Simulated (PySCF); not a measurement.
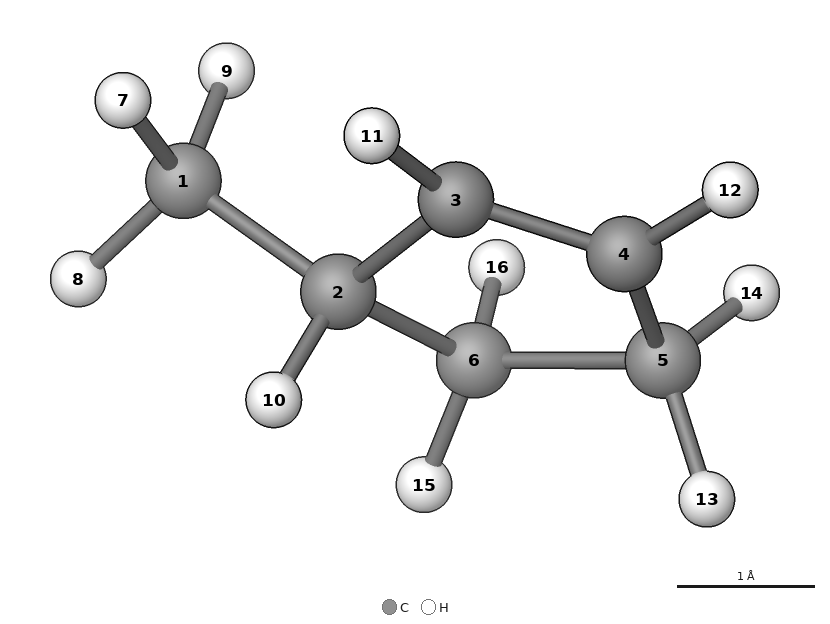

The view is orthographic, and the bar gives the scale. Geometry: a distorted geometry made from a computed GFN2-xTB structure, not a minimum.

Give an XYZ file in the frame of the picture: x to the right, y up, z towards the viewer, origin at the mean of the atomic positions.

```xyz
16
C6H10
C   -1.83   0.68  -0.38
C   -0.69  -0.14   0.15
C    0.17   0.54   1.19
C    1.41   0.14   1.14
C    1.69  -0.64  -0.10
C    0.30  -0.64  -0.90
H   -2.27   1.27   0.59
H   -2.60  -0.04  -0.91
H   -1.51   1.48  -1.24
H   -1.17  -0.93   0.66
H   -0.45   1.01   1.95
H    2.19   0.61   1.70
H    2.01  -1.66   0.13
H    2.34  -0.15  -0.84
H   -0.06  -1.56  -1.36
H    0.47   0.04  -1.78
```

Cost: the PBE0/pcSseg-1 NMR shielding run behind this (16 atoms in its input) needed 12 s on one thread (processor not recorded).
